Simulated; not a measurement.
# Stack of 2H-MoSe2 under 2H-VSSe, unshifted in a perpendicular field

Aim: how the stack of 2H-MoSe2 under 2H-VSSe, unshifted screens a field along its normal, and what the field does to its bands. A positive field points along +c.

Method: plane-wave DFT, PBE-D3(BJ), built-in PAW, in the first sound run; inputs show where later runs differ.

**1. The starting structure**

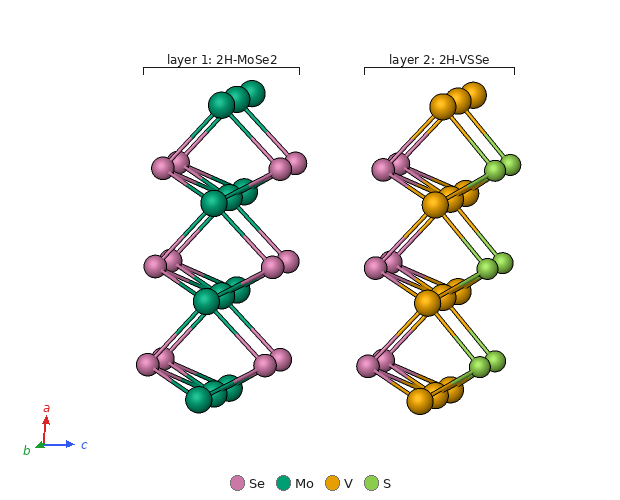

Start, viewed from the side, with the c axis across the page; selenium pink, molybdenum teal, vanadium orange, sulfur green. 3×2×1 cells are drawn. Bonds to atoms that aren't drawn are left out. Some periodic images of atoms are drawn too.

The cell holds 6 atoms: 3 Se, 1 Mo, 1 V and 1 S. Cell: a = 3.285 Å, b = 3.285 Å, c = 50.997 Å, α = 90.0°, β = 90.0°, γ = 120.0°. Regions: layer 1: 2H-MoSe2, 3 atoms (2 Se and 1 Mo); layer 2: 2H-VSSe, 3 atoms (1 Se, 1 V and 1 S). Vacuum lies along c.

**2. Relaxation**

The starting cell is a guess, so the in-plane lattice and the atoms are relaxed first, with the slab cut off from its images along the normal.

File input.yaml:

```yaml
crystal:
  lattice:
    - [3.285, 0.0, 0.0]
    - [-1.6425, 2.8448934514, 0.0]
    - [0.0, 0.0, 50.9971564625]
  atoms:
    - { symbol: Se, position: [0.3333333333, 0.6666666667, 0.4019831971] }
    - { symbol: Mo, position: [0.0, 0.0, 0.4366033987] }
    - { symbol: Se, position: [0.3333333333, 0.6666666667, 0.4712236003] }
    - { symbol: Se, position: [0.3333333333, 0.6666666667, 0.5320113033] }
    - { symbol: V, position: [0.0, 0.0, 0.5672178131], spin: 1.0 }
    - { symbol: S, position: [0.3333333333, 0.6666666667, 0.5980168029] }
  periodic: [true, true, false]
magnetization:
  spin_polarized: true
kpoints:
  mp_grid: { grid: [12, 12, 1] }
hamiltonian:
  xc: pbe
  dispersion: d3bj
scf:
  occupations: { method: fermi_dirac, width: 0.05 }
  convergence: { dr2_threshold: 1.0e-09 }
relax:
  f_tol: 0.004
  max_steps: 90
  cell: {}
output:
  write_potential: true
  write_density: true
  volumetric_format: npy
```

Command:

```sh
$ dft run input.yaml --threads 4 --pin off --max-ram 12288MiB --backend cpu --events-out ev --progress --plain --runs-dir out
```

Numbers of over 12 decimals in the logs are rounded to 6 here.

The log of the run:

```text
Warning: relax.cell: scf.convergence.dr2_threshold = 1e-9 eV is looser than the 1.50042662095e-10 eV advised for a relaxation that steers and ends on the stress (1e-10 eV for each atom of the cell: 6, times the square of relax.cell.stress_2d_tol = 0.05 N/m over 20.0 Å (the atoms' height at the walk's start and 5 Å past either face), 2.500e-2 GPa, over a crystal's default 0.05). What an SCF threshold leaves in a stress goes as its square root, and in the free energy as the threshold itself, and one threshold admits the most on a small cell: [figures from the program's tests cut] Set scf.convergence.dr2_threshold to 1.50042662095e-10 eV or tighter. [rest of the remark cut]
Engine: dft, x86_64-unknown-linux-gnu
Pseudopotentials: kind: paw
Pseudopotential: Se, paw, valence charge 16, recommended cutoff 420 eV (normal), Se.paw
Pseudopotential: Mo, paw, valence charge 14, recommended cutoff 420 eV (normal), Mo.paw
Pseudopotential: V, paw, valence charge 13, recommended cutoff 420 eV (normal), V.paw
Pseudopotential: S, paw, valence charge 6, recommended cutoff 420 eV (normal), S.paw
Functional definition: PBE
  parameter kappa = 0.804
  parameter beta = 0.066725
  exchange = pbe_x(kappa = kappa, mu = beta*pi^2/3)
  correlation = pbe_c(beta = beta)
Crystal: 6 atoms, lattice volume = 476.593 Å³
Basis set: ecut = 420 eV, 9507 PW (Γ), exchange–correlation on 48×48×720 points (8 copies of the dense FFT grid, shifted against one another)
Bands: 50, of which v1, the nominal top of the filled ones, is band 41 counted from 1 (40 counted from 0)
Symmetry: 6 space group operations
Space group: P3m1 (ITA 156), of the structure as read, at distance tolerance 7.8e-5 Å
Magnetic group: BNS 156.49 (UNI 1279), of the structure as read, at distance tolerance 7.8e-5 Å
k-points: 19 of 144 (time reversal used)
Non-local potential: Se, projectors of the file, l = 0: 2, l = 1: 2, l = 2: 3, l = 3: 1
Non-local potential: Mo, projectors of the file, l = 0: 3, l = 1: 2, l = 2: 2, l = 3: 1
Non-local potential: V, projectors of the file, l = 0: 3, l = 1: 2, l = 2: 3, l = 3: 1
Non-local potential: S, projectors of the file, l = 0: 2, l = 1: 2, l = 2: 2
PAW form: soft (Blöchl's): semilocal exchange-correlation on the pseudo side does not see the compensation charge
PAW one-centre angular grid: Se, 590 points (default); XC on 64 Gauss nodes
PAW one-centre angular grid: Mo, 590 points (default); XC on 64 Gauss nodes
PAW one-centre angular grid: V, 590 points (default); XC on 64 Gauss nodes
PAW one-centre angular grid: S, 110 points (default); XC on 64 Gauss nodes
Initial density: superposition of atomic densities (neutral atoms: chi_scale 0, normalization atom)
Starting moments: Σ|m| = 1 μB on 1 of 6 sites
Initial wavefunctions: pseudopotential atomic-orbital guess
Functional: x = pbe(κ = 0.804, μ = 0.219515), c = pbe(β = 0.066725)
SCF iter   1: F=—  HF=-25185.738399 eV  |F-HF|=—  |Δ(HF+E_count)|=         —  Δρ=1.82e-2 (↑1.82e-2 ↓1.62e-2)  dr2=2.18e1  dr2_m=6.49e-2  M=0.521 μB ∫|m|=0.951 μB  β_m=0.30  ethr=3.10e-3  ⟨swp⟩=17.7  Hψ=11819  notcnv=0  defer=9
Mixer restart at iter 1: flushing history
preconditioner: auto → LDOS  [metal: Δε(μ)=0.010 eV  Ē_g=7.975 eV  σ=0.050 eV  W_gap=0.05  n_scr=32 (ndim 8)  ℏωp=10.1 eV  f_vac=0.730  D(μ)=3.43/eV (n_scr^D=18)]
spin=Collinear: LDOS preconditioning applied to the charge; magnetization (m = ρ↑ − ρ↓) channel mixes plain (no charge-response kernel on spin).
SCF iter   2: F=—  HF=-25184.150653 eV  |F-HF|=—  |Δ(HF+E_count)|=    1.59e0  Δρ=9.91e-3 (↑9.91e-3 ↓9.67e-3)  dr2=7.41e0  dr2_m=1.34e-2  M=0.708 μB ∫|m|=0.997 μB  β_m=0.45  ethr=3.10e-3  ⟨swp⟩=2.9  Hψ=3683  notcnv=0  defer=53
SCF iter   3: F=—  HF=-25183.695323 eV  |F-HF|=—  |Δ(HF+E_count)|=   4.55e-1  Δρ=3.10e-3 (↑2.85e-3 ↓3.10e-3)  dr2=1.38e-1  dr2_m=5.21e-3  M=0.878 μB ∫|m|=1.092 μB  β_m=0.53  ethr=3.10e-3  ⟨swp⟩=2.8  Hψ=3083  notcnv=0  defer=53
SCF iter   4: F=—  HF=-25183.767501 eV  |F-HF|=—  |Δ(HF+E_count)|=         —  Δρ=2.68e-3 (↑2.52e-3 ↓2.68e-3)  dr2=1.67e-1  dr2_m=1.68e-2  M=0.969 μB ∫|m|=1.282 μB  β_m=0.53  ethr=1.70e-4  ⟨swp⟩=3.9  Hψ=4400  notcnv=0  defer=41
SCF iter   5: F=—  HF=-25183.772473 eV  |F-HF|=—  |Δ(HF+E_count)|=         —  Δρ=1.70e-3 (↑1.61e-3 ↓1.70e-3)  dr2=2.05e-1  dr2_m=6.34e-3  M=0.980 μB ∫|m|=1.339 μB  β_m=0.53  ethr=1.70e-4  ⟨swp⟩=3.9  Hψ=3576  notcnv=0  defer=41
SCF iter   6: F=—  HF=-25183.810520 eV  |F-HF|=—  |Δ(HF+E_count)|=   3.80e-2  Δρ=2.18e-3 (↑2.18e-3 ↓1.97e-3)  dr2=6.48e-1  dr2_m=3.09e-3  M=0.988 μB ∫|m|=1.372 μB  β_m=0.36  ethr=1.70e-4  ⟨swp⟩=4.3  Hψ=4068  notcnv=0  defer=40  recentre
SCF iter   7: F=—  HF=-25183.763185 eV  |F-HF|=—  |Δ(HF+E_count)|=   4.73e-2  Δρ=8.97e-4 (↑8.97e-4 ↓8.87e-4)  dr2=2.55e-2  dr2_m=2.90e-3  M=0.986 μB ∫|m|=1.364 μB  β_m=0.47  ethr=1.70e-4  ⟨swp⟩=4.0  Hψ=3560  notcnv=0  defer=39
SCF iter   8: F=—  HF=-25183.763859 eV  |F-HF|=—  |Δ(HF+E_count)|=   6.75e-4  Δρ=5.51e-4 (↑4.17e-4 ↓5.51e-4)  dr2=2.26e-2  dr2_m=4.07e-4  M=0.988 μB ∫|m|=1.388 μB  β_m=0.35  ethr=3.15e-5  ⟨swp⟩=2.7  Hψ=3116  notcnv=0  defer=40
SCF iter   9: F=—  HF=-25183.762649 eV  |F-HF|=—  |Δ(HF+E_count)|=   1.21e-3  Δρ=1.33e-4 (↑1.33e-4 ↓1.28e-4)  dr2=9.15e-4  dr2_m=2.94e-5  M=0.990 μB ∫|m|=1.404 μB  β_m=0.31  ethr=2.79e-5  ⟨swp⟩=2.5  Hψ=2482  notcnv=0  defer=40
SCF iter  10: F=—  HF=-25183.762654 eV  |F-HF|=—  |Δ(HF+E_count)|=         —  Δρ=8.29e-5 (↑8.29e-5 ↓8.04e-5)  dr2=2.60e-4  dr2_m=1.27e-5  M=0.990 μB ∫|m|=1.408 μB  β_m=0.31  ethr=1.13e-6  ⟨swp⟩=2.8  Hψ=2814  notcnv=0  defer=40
SCF iter  11: F=—  HF=-25183.762649 eV  |F-HF|=—  |Δ(HF+E_count)|=   5.14e-6  Δρ=5.68e-5 (↑5.68e-5 ↓5.18e-5)  dr2=1.26e-4  dr2_m=5.19e-6  M=0.990 μB ∫|m|=1.410 μB  β_m=0.64  ethr=3.22e-7  ⟨swp⟩=1.9  Hψ=2314  notcnv=0  defer=40
SCF iter  12: F=—  HF=-25183.762673 eV  |F-HF|=—  |Δ(HF+E_count)|=   2.42e-5  Δρ=2.41e-5 (↑2.22e-5 ↓2.41e-5)  dr2=3.33e-5  dr2_m=3.98e-7  M=0.990 μB ∫|m|=1.412 μB  β_m=0.59  ethr=1.55e-7  ⟨swp⟩=2.9  Hψ=2804  notcnv=0  defer=40
SCF iter  13: F=—  HF=-25183.762676 eV  |F-HF|=—  |Δ(HF+E_count)|=   3.19e-6  Δρ=1.38e-5 (↑1.38e-5 ↓1.03e-5)  dr2=5.40e-6  dr2_m=1.47e-7  M=0.990 μB ∫|m|=1.413 μB  β_m=0.52  ethr=4.12e-8  ⟨swp⟩=2.9  Hψ=2975  notcnv=0  defer=40
SCF iter  14: F=—  HF=-25183.762676 eV  |F-HF|=—  |Δ(HF+E_count)|=   2.27e-7  Δρ=4.57e-6 (↑4.20e-6 ↓4.57e-6)  dr2=2.27e-7  dr2_m=5.31e-8  M=0.990 μB ∫|m|=1.413 μB  β_m=0.53  ethr=6.67e-9  ⟨swp⟩=3.1  Hψ=3119  notcnv=0  defer=40
[...]
relax step   5: F+E_penalty+E_count = -25184.32512333 eV  Δ(F+E_penalty+E_count) = -9.359e-4 eV  max|allowed force component| = 1.259e-2 eV/Å  Δτ_max = 0.0058 Å  P = -0.033 N/m  Ω = 466.524 Å³  energy of the carried Pulay correction = +3.236e-4 eV  fix = [c, alpha, beta]  reactions: c -0.000 N/m  (12 SCF iters, accepted)
[...]
relax step   6: F+E_penalty+E_count = -25184.32513620 eV  Δ(F+E_penalty+E_count) = -1.287e-5 eV  max|allowed force component| = 4.020e-3 eV/Å  Δτ_max = 0.0023 Å  P = -0.000 N/m  Ω = 466.433 Å³  energy of the carried Pulay correction = +3.265e-4 eV  fix = [c, alpha, beta]  reactions: c -0.000 N/m  (8 SCF iters, accepted)
[...]
relax step   7: F+E_penalty+E_count = -25184.32513677 eV  Δ(F+E_penalty+E_count) = -5.663e-7 eV  max|allowed force component| = 1.093e-4 eV/Å  Δτ_max = 0.0003 Å  P = +0.000 N/m  Ω = 466.427 Å³  energy of the carried Pulay correction = +3.267e-4 eV  fix = [c, alpha, beta]  reactions: c +0.000 N/m  (7 SCF iters, accepted)
Initial wavefunctions: pseudopotential atomic-orbital guess (no wavefunctions were taken with the density)
iter 1 solved again at ethr=1.60e-7 eV; its pass at ethr=3.10e-3 eV (dr2=1.30e-4 eV) is discarded
SCF iter   1: F=—  HF=-25184.324895 eV  |F-HF|=—  |Δ(HF+E_count)|=         —  Δρ=6.83e-6 (↑6.58e-6 ↓6.83e-6)  dr2=2.55e-7  dr2_m=2.02e-9  M=0.902 μB ∫|m|=1.124 μB  β_m=0.65  ethr=1.60e-7  ⟨swp⟩=6.8  Hψ=20268  notcnv=0
spin=Collinear: LDOS preconditioning applied to the charge; magnetization (m = ρ↑ − ρ↓) channel mixes plain (no charge-response kernel on spin).
SCF iter   2: F=—  HF=-25184.324775 eV  |F-HF|=—  |Δ(HF+E_count)|=   1.19e-4  Δρ=2.64e-6 (↑2.64e-6 ↓2.62e-6)  dr2=1.55e-7  dr2_m=3.49e-10  M=0.902 μB ∫|m|=1.124 μB  β_m=0.50  ethr=3.14e-10  ⟨swp⟩=4.7  Hψ=5595  notcnv=0
SCF iter   3: F=—  HF=-25184.324775 eV  |F-HF|=—  |Δ(HF+E_count)|=   2.84e-8  Δρ=1.75e-6 (↑1.75e-6 ↓1.68e-6)  dr2=1.91e-7  dr2_m=1.67e-10  M=0.902 μB ∫|m|=1.124 μB  β_m=0.41  ethr=1.92e-10  ⟨swp⟩=3.0  Hψ=2806  notcnv=0
SCF iter   4: F=—  HF=-25184.324775 eV  |F-HF|=—  |Δ(HF+E_count)|=  3.49e-10  Δρ=9.19e-7 (↑9.19e-7 ↓9.07e-7)  dr2=8.12e-8  dr2_m=3.59e-11  M=0.902 μB ∫|m|=1.124 μB  β_m=0.34  ethr=1.92e-10  ⟨swp⟩=2.8  Hψ=2601  notcnv=0
SCF iter   5: F=—  HF=-25184.324775 eV  |F-HF|=—  |Δ(HF+E_count)|=   1.10e-8  Δρ=5.52e-7 (↑5.52e-7 ↓5.43e-7)  dr2=1.19e-8  dr2_m=1.72e-11  M=0.902 μB ∫|m|=1.124 μB  β_m=0.30  ethr=1.00e-10  ⟨swp⟩=2.4  Hψ=2538  notcnv=0
SCF iter   6: F=—  HF=-25184.324775 eV  |F-HF|=—  |Δ(HF+E_count)|=   1.22e-8  Δρ=2.75e-7 (↑2.75e-7 ↓2.49e-7)  dr2=2.15e-9  dr2_m=8.31e-12  M=0.902 μB ∫|m|=1.124 μB  β_m=0.30  ethr=1.47e-11  ⟨swp⟩=3.0  Hψ=2679  notcnv=0
SCF iter   7: F=—  HF=-25184.324775 eV  |F-HF|=—  |Δ(HF+E_count)|=   1.48e-8  Δρ=1.37e-7 (↑1.37e-7 ↓1.16e-7)  dr2=2.49e-10  dr2_m=3.24e-12  M=0.902 μB ∫|m|=1.124 μB  β_m=0.41  ethr=2.66e-12  ⟨swp⟩=2.3  Hψ=2574  notcnv=0
SCF iter   8: F=-25184.324775 eV  HF=-25184.324775 eV  |F-HF|=1.98e-9  |Δ(HF+E_count)|=   1.05e-8  Δρ=3.88e-8 (↑3.88e-8 ↓2.65e-8)  dr2=1.03e-11  dr2_m=9.95e-13  M=0.902 μB ∫|m|=1.124 μB  ethr=1.00e-12  ⟨swp⟩=12.8  Hψ=13212  notcnv=0
SCF 8 converged in 8 iterations: F = -25184.324775 eV  dr2 = 1.03e-11
relax step   8: F+E_penalty+E_count = -25184.32477549 eV  Δ(F+E_penalty+E_count) = +3.613e-4 eV  max|allowed force component| = 1.124e-4 eV/Å  Δτ_max = 0.0000 Å  P = +0.004 N/m  Ω = 466.427 Å³  fix = [c, alpha, beta]  reactions: c +0.000 N/m  stress off target by 4.16e-3 N/m on what of the cell is left free  SCF on the basis re-selected at this cell (its energy is not comparable with the rows above)  (8 SCF iters)
basis re-selected at this cell: Δ(F+E_penalty+E_count) = +3.613e-4 eV, ΔP = +0.004 N/m vs the last step (what re-selecting the basis moved, of the pressure what is left beyond the Pulay correction that the steps carried, after the strain that the cell walked since its last selection, with what the two solves' SCF thresholds leave and, on support functions, any second-order correction that the steps lacked; it is no m [...]
WARN: The output density's exchange-correlation potential varies sharply where the density is thin. Do not read a vacuum level from v_tot or v_xc, or from such a field of the output density. On a cell that repeats whose density bears no net charge and no dipole along the vacuum's axis use v_es (v_loc + v_h of the components); under efield.dipole_correction with no amplitude use v_es + v_field, which holds any externa [...]
SCF converged after 8 iterations
Magnetization: 0.9022 μB (40.9511 up, 40.0489 down)
Absolute magnetization: 1.1203 μB (∫|ρ↑−ρ↓|, with the PAW one-centre terms)
Spin contamination: 0.0239 ħ² per cell (⟨S²⟩ above its minimum at these occupations)
Per-site moments (μB) at R_I (Å): [(7.922457450017794e-5, 1.040681), (-0.000829958, 1.040548), (-0.000189822, 1.040548), (-0.051161, 1.030817), (0.754374, 0.969667), (-0.0059768, 0.969667)]
Free energy (F): -25184.324775 eV
Harris-Foulkes:  -25184.324775 eV  (|F-HF|=1.98e-9)
Internal energy: -25184.315015 eV  (E = F + TS)
E sigma→0 (E₀):  -25184.319895 eV
Entropy (-TS):   -0.009760 eV (-1.627 meV/atom)
Fermi energy:    -5.473024 eV
--- Per-component energies (eV) ---
  E_band       = -2733.354349
  E_kinetic    = 1242.760090
  E_local      = -577321.246557  (includes V_loc(G=0)·N_el)
  E_nonlocal   = -1661.152963
  E_hartree    = 287737.402246
  E_xc         = -725.523372
  E_vxc        = -778.816464  (∫ρ·V_xc dr)
  E_paw        = -10648.173473  (= ΣΔE_a)
  E_vpaw       = 310.298791  (= ΣTr[D̂ρ^β])
  E_aug_tail   = -0.001513  (compensation charges beyond the density's cutoff)
  E_ewald      = 276193.849442
  E_disp       = -2.228915  (pairwise vdW)
  E_smearing   = -0.009760  (= −TS)
  E_closure    = -0.000000  (closes the sum)
  Σ components = -25184.324775   (vs F -25184.324775, Δ=0.00e0)
--- Forces (eV/Å), atoms counted from 1 ---
  atom   1  Se     0.00000000     0.00000000     0.00001410
  atom   2  Mo     0.00000000    -0.00000000    -0.00011150
  atom   3  Se     0.00000000     0.00000000     0.00005452
  atom   4  Se     0.00000000     0.00000000    -0.00006156
  atom   5  V      0.00000000    -0.00000000    -0.00000826
  atom   6  S      0.00000000     0.00000000     0.00011235
  max |Σ_I F_I| component: 3.42e-7 eV/Å
--- 2D stress c σ (N/m, compression-positive) ---
        0.004156       0.000000       0.000000
       -0.000000       0.004156       0.000000
        0.000000       0.000000       0.000000
  P = ½ c Tr σ = 0.0042 N/m
--- Band table (eV; the first three rows and the last of 38) ---
  k-point 0 ↑: bands = [... 37 lower, -6.4004, -6.4004, -5.9100, -5.3765, -3.0039, -3.0039, -2.7490, -2.7490, ... 5 higher]
  k-point 1 ↑: bands = [... 37 lower, -6.5027, -6.3721, -5.8957, -5.4283, -3.2303, -3.1520, -3.0137, -2.8401, ... 5 higher]
  k-point 2 ↑: bands = [... 37 lower, -6.7104, -6.4076, -6.0200, -5.6293, -3.8661, -3.4606, -3.4014, -3.3341, ... 5 higher]
  k-point 18 ↓: bands = [... 37 lower, -7.8434, -6.8350, -5.5580, -4.8330, -3.8954, -3.7869, -3.1738, -2.9081, ... 5 higher]
  the weakly bound empty levels are not read free of the cell's end (no_gap_told)
--- Relaxed structure (7 steps of the walk, 7 accepted, 1 SCFs on fresh bases) ---
  F+E_penalty+E_count = -25184.32477549 eV   max|allowed force component| = 1.124e-4 eV/Å   (the final SCF, on the basis selected at the relaxed cell)
  cell:  # Å, volume = 466.4266 Å³
    - [3.249775, 0, 0]
    - [-1.624888, 2.814388, 0]
    - [0, 0, 50.9971564625]
  atoms:
    - { symbol: Se, position: [0.333333, 0.666667, 0.400457] }
    - { symbol: Mo, position: [-7.06490954343505e-18, -3.700743415524893e-17, 0.433529] }
    - { symbol: Se, position: [0.333333, 0.666667, 0.466591] }
    - { symbol: Se, position: [0.333333, 0.666667, 0.537992] }
    - { symbol: V, position: [7.217218691591055e-18, -3.700743415524895e-17, 0.570358] }
    - { symbol: S, position: [0.333333, 0.666667, 0.598128] }
```

It took 3 min on 4 threads of Intel Xeon Platinum 8488C (Sapphire Rapids), shared host; peak memory 1.4 GiB.

The steps of the relaxation:

| step | energy less that of the first step (eV) | largest force component (eV/Å) | volume (Å³) |
| --- | --- | --- | --- |
| 1 | 0.0000 | 2.2653 | 476.59 |
| 2 | -0.5057 | 0.6351 | 474.06 |
| 3 | -0.5484 | 0.4812 | 470.50 |
| 4 | -0.5615 | 0.0989 | 467.97 |
| 5 | -0.5624 | 0.0126 | 466.52 |
| 6 | -0.5625 | 0.0040 | 466.43 |
| 7 | -0.5625 | 0.0001 | 466.43 |
| 8* | -0.5621 | 0.0001 | 466.43 |

Relaxation steps marked * repeat the geometry before them on a plane-wave basis chosen anew for their cell, so energy and pressure can jump there.

Forces are held to the 6 operations that the run works with; a distortion that breaks them can't arise in this run.

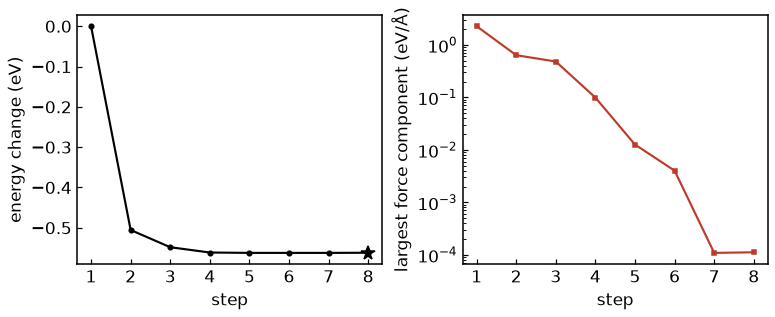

Energy and largest force along the relaxation. Stars mark steps on a basis chosen anew.

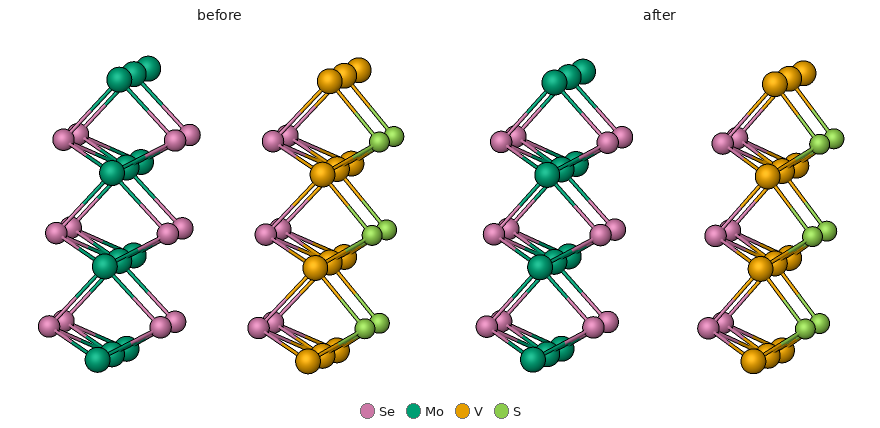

Before and after, at one scale. Bonds to atoms that aren't drawn are left out.

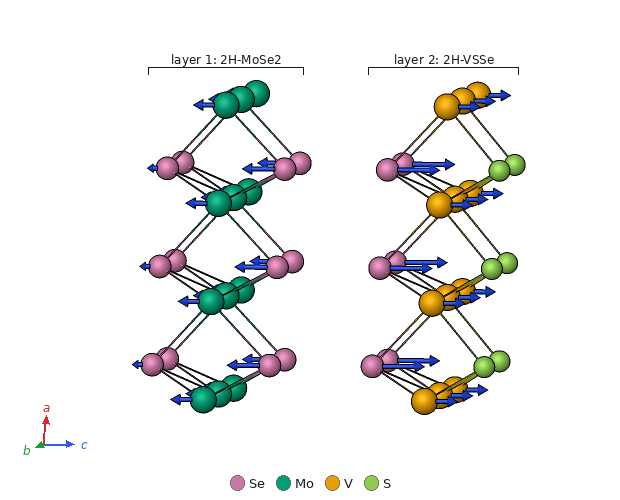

Displacements in the relaxation, exaggerated, measured against the changing cell; the longest in the cell stands for 0.31 Å. Bonds to atoms that aren't drawn are left out. 3×2×1 cells are drawn. Some periodic images of atoms are drawn too.

| cell as run | before | after | change |
| --- | --- | --- | --- |
| a (Å) | 3.285 | 3.250 | -1.1 % |
| b (Å) | 3.285 | 3.250 | -1.1 % |

The atoms that moved most (Å, along periodic axes as changes of fractional coordinates times the final cell, across vacuum about the mean position):

| atom | dx | dy | dz | length |
| --- | --- | --- | --- | --- |
| Se4 | 0.000 | 0.000 | 0.305 | 0.305 |
| Se3 | 0.000 | 0.000 | -0.236 | 0.236 |
| V5 | 0.000 | 0.000 | 0.160 | 0.160 |
| Mo2 | 0.000 | 0.000 | -0.157 | 0.157 |
| Se1 | 0.000 | 0.000 | -0.078 | 0.078 |
| S6 | 0.000 | 0.000 | 0.006 | 0.006 |

The relaxed structure:

```cif
data_structure
_symmetry_space_group_name_H-M 'P 1'
_symmetry_Int_Tables_number 1
_cell_length_a 3.2498
_cell_length_b 3.2498
_cell_length_c 50.9972
_cell_angle_alpha 90.000
_cell_angle_beta 90.000
_cell_angle_gamma 120.000
_cell_volume 466.43
loop_
_atom_site_label
_atom_site_type_symbol
_atom_site_fract_x
_atom_site_fract_y
_atom_site_fract_z
_atom_site_occupancy
Se1 Se 0.33333 0.66667 0.40046 1
Mo2 Mo 0.00000 0.00000 0.43353 1
Se3 Se 0.33333 0.66667 0.46659 1
Se4 Se 0.33333 0.66667 0.53799 1
V5 V 0.00000 0.00000 0.57036 1
S6 S 0.33333 0.66667 0.59813 1
```

Numbers from this step:

| Property | Result |
| --- | --- |
| energy at zero smearing | -25184.3199 eV |
| total moment | 0.9022 μB |
| site moments | 7.92e-5, -8.30e-4, -1.90e-4, -0.05116, 0.7544, -0.005977 μB |

(Continued in part 2 of 4.)

[Logs are printed without paths, hosts, clocks, repeated set-up lines and the standing remarks that a program may print on its own settings, such as how far it seeks lower states.]

[Hosts, paths, dates, database ids (printed as entryN), source tags and the programs' standing remarks are cut or masked in the printed files.]

[Maps of the electrostatic potential energy from the program leave out the sawtooth potential of an applied field or a dipole correction, so their vacuum need not be flat; planar profiles and work functions include it.]
